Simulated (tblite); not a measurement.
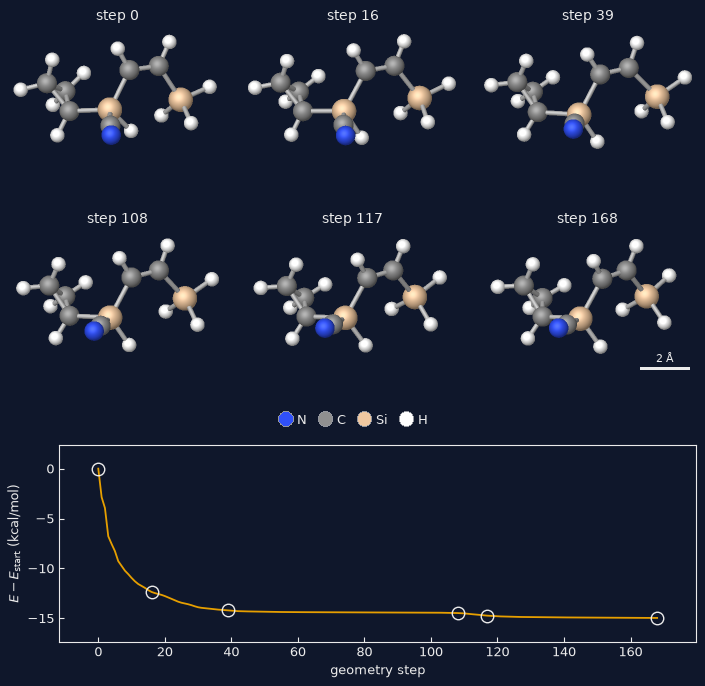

Frames of a relaxation of C$_{6}$H$_{11}$NSi$_{2}$, marked on the history of the run. Style: ball-and-stick. Shown from a free direction.

The calculation used GFN2-xTB geometry optimisation, gas phase (tblite 0.8.0). 

**Describe the path.**

The N atom moves most after the best rigid fit: 1.08 Å. By element the largest moves are N 1.08 Å, H 0.93 Å, C 0.68 Å, Si 0.58 Å. Among the contacts that change: Si–Si 3.251 → 3.591 Å, C–Si 1.825 → 1.883 Å, C–H 1.123 → 1.080 Å, C–C 1.521 → 1.491 Å. Among the angles between lasting bonds that change: C–Si–H 105.5° → 114.7°, H–C–H 120.3° → 113.6°, C–C–H 112.1° → 118.7°. Among other motions, torsion angles change about C–Si by about 35°. After 168 geometry steps the energy has fallen by 15.0 kcal/mol. From step 0 to 16: an H atom moves most (0.40 Å), energy −12.4 kcal/mol. From step 16 to 39: the N atom moves most (0.41 Å), energy −1.86 kcal/mol. From step 39 to 108: the N atom moves most (0.39 Å), energy −0.26 kcal/mol. From step 108 to 117: H atoms move most (0.39 Å), energy −0.26 kcal/mol. From step 117 to 168: an H atom moves most (0.28 Å), energy −0.23 kcal/mol.

| step | E − E(0), kcal/mol |
| --- | --- |
| 0 | 0.00 |
| 1 | -2.85 |
| 2 | -3.95 |
| 3 | -6.78 |
| 4 | -7.55 |
| 5 | -8.27 |
| 6 | -9.27 |
| 7 | -9.75 |
| 8 | -10.23 |
| 9 | -10.57 |
| 10 | -10.95 |
| 18 | -12.56 |
| 27 | -13.59 |
| 35 | -14.10 |
| 43 | -14.30 |
| 52 | -14.36 |
| 60 | -14.38 |
| 68 | -14.39 |
| 77 | -14.40 |
| 85 | -14.41 |
| 93 | -14.42 |
| 101 | -14.43 |
| 110 | -14.51 |
| 118 | -14.76 |
| 126 | -14.86 |
| 135 | -14.90 |
| 143 | -14.92 |
| 151 | -14.94 |
| 160 | -14.96 |
| 168 | -14.97 |
